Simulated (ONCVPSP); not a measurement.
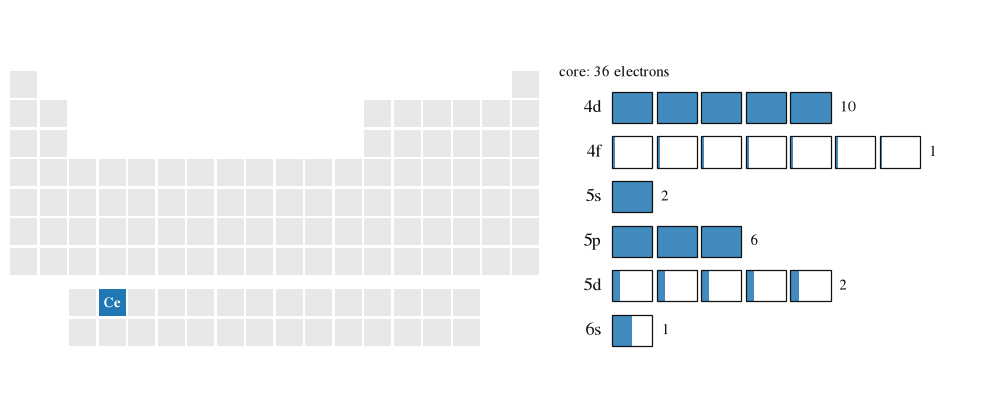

Fig. 1: Left, the place of cerium in the periodic table; right, the valence shells of the reference configuration: a box for each of the 2l + 1 orbitals, shaded by the share of the shell that is filled, with the electron count at the right.

**Run report: Ce, pseudopotential generation**

- system: cerium (Ce, Z = 58), core [Kr], reference valence 4d10 4f1 5s2 5p6 5d2 6s1, valence charge 22.
- method: ONCV potential, PBE, scalar-relativistic, made with ONCVPSP 4.0.1

## Input file
```
# ATOM AND REFERENCE CONFIGURATION
# atsym  z   nc   nv     iexc    psfile
  Ce 58.00    8    6        4      upf
#
#   n    l    f
    1    0    2.00
    2    0    2.00
    2    1    6.00
    3    0    2.00
    3    1    6.00
    3    2   10.00
    4    0    2.00
    4    1    6.00
    4    2   10.00
    4    3    1.00
    5    0    2.00
    5    1    6.00
    5    2    2.00
    6    0    1.00
#
# PSEUDOPOTENTIAL AND OPTIMIZATION
# lmax
    3
#
#   l,   rc,      ep,       ncon, nbas, qcut
    0    2.05    0.00    4    9    6.90
    1    2.95    0.00    4    8    5.40
    2    1.40    0.00    4    9    9.10
    3    1.05    0.00    4    9   15.50
#
# LOCAL POTENTIAL
# lloc, lpopt,  rc(5),   dvloc0
    4    1    0.70    0.00
#
# VANDERBILT-KLEINMAN-BYLANDER PROJECTORs
# l, nproj, debl
    0    2    4.00
    1    2    3.40
    2    2    3.60
    3    2    2.40
#
# MODEL CORE CHARGE
# icmod, fcfact, rcfact
    3    4.75    1.70
#
# LOG DERIVATIVE ANALYSIS
# epsh1, epsh2, depsh
   -6.00    5.00    0.04
#
# OUTPUT GRID
# rlmax, drl
    6.00    0.01
#
# TEST CONFIGURATIONS
# ncnf
    4
# nvcnf
#   n    l    f
    6
    4    2   10.00
    4    3    1.00
    5    0    2.00
    5    1    6.00
    5    2    1.00
    6    0    2.00
#
    6
    4    2   10.00
    4    3    1.00
    5    0    2.00
    5    1    6.00
    5    2    1.00
    6    0    1.00
#
    6
    4    2   10.00
    4    3    1.00
    5    0    2.00
    5    1    6.00
    5    2    1.00
    6    0    0.00
#
    6
    4    2   10.00
    4    3    0.00
    5    0    2.00
    5    1    6.00
    5    2    2.00
    6    0    2.00
#
```

Hardware: 1 CPU thread, shared host.

Command:
```bash
oncvpsp.x < Ce.dat > Ce.out
```

## The program's output (extracts)
```
ONCVPSP  (Optimized Norm-Conservinng Vanderbilt PSeudopotential)
scalar-relativistic version 4.0.1

#   n    l    f        energy (Ha)
    1    0    2.00    -1.4798832E+03
    2    0    2.00    -2.3689837E+02
    2    1    6.00    -2.1215144E+02
    3    0    2.00    -5.0965642E+01
    3    1    6.00    -4.3096358E+01
    3    2   10.00    -3.1921716E+01
    4    0    2.00    -1.0265249E+01
    4    1    6.00    -7.6966385E+00
    4    2   10.00    -4.0002012E+00
    4    3    1.00    -1.3914064E-01
    5    0    2.00    -1.4330524E+00
    5    1    6.00    -7.9932154E-01
    5    2    2.00    -7.7580124E-02
    6    0    1.00    -1.1742204E-01

Reference configufation results
  iterations    26
  all-electron total energy (Ha)   -8.86042360D+03

Begin loop to  construct optimized pseudo wave functions
and semi-local pseudopoentials for all angular momenta

Calculating optimized projector #   1

 for l=   0

    Fraction of norm inside rc  0.859573
    Optimizing pswf for qcut=   6.90 a_B^-1,  ecut=  23.81 Ha
    Residual kinetic energy error=  4.22D-08 Ha
 ERROR pspot:  first pseudo wave function has node,          program will stop
 ERROR pspot: try changing psp parameters for this l
```

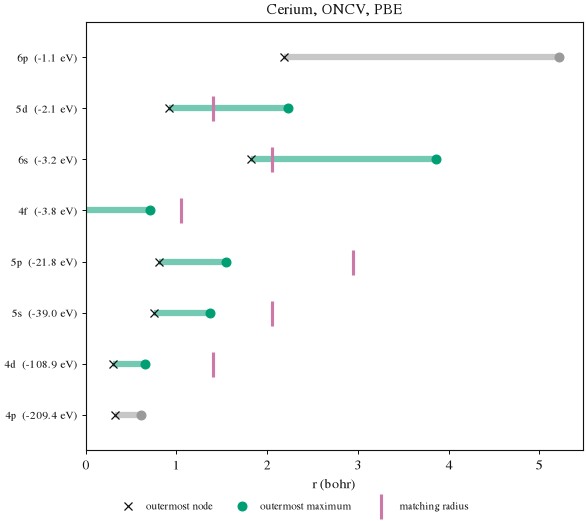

Fig. 2: Outer shells of the all-electron reference atom: each bar runs from the outermost node (or the nucleus) to the outermost maximum of u(r); the tick is the radius chosen for the pseudo-wave. Shells without a tick have no pseudo-wave of their own. Levels, nodes and maxima are from ld1.x, scalar-relativistic.

- Radii against the shells: 4d: 1.40 bohr, outside the maximum; 5s: 2.05 bohr, outside the maximum; 5p: 2.95 bohr, outside the maximum; 4f: 1.05 bohr, outside the maximum; 6s: 2.05 bohr, between node and maximum; 5d: 1.40 bohr, between node and maximum.

## Outcome

| quantity | value |
| --- | --- |
| outcome | ended with an error |

## Diagnosis

The generator stopped with the message “ERROR pspot: first pseudo wave function has node, program will stop”. In words: the optimised pseudo-wave of the first projector has a node, so the radial equation cannot be inverted for a potential. It was at work on the s channel when it stopped.

Time and hardware: the ONCVPSP run behind this lasted 0.25 s of wall time on one thread (processor not recorded).
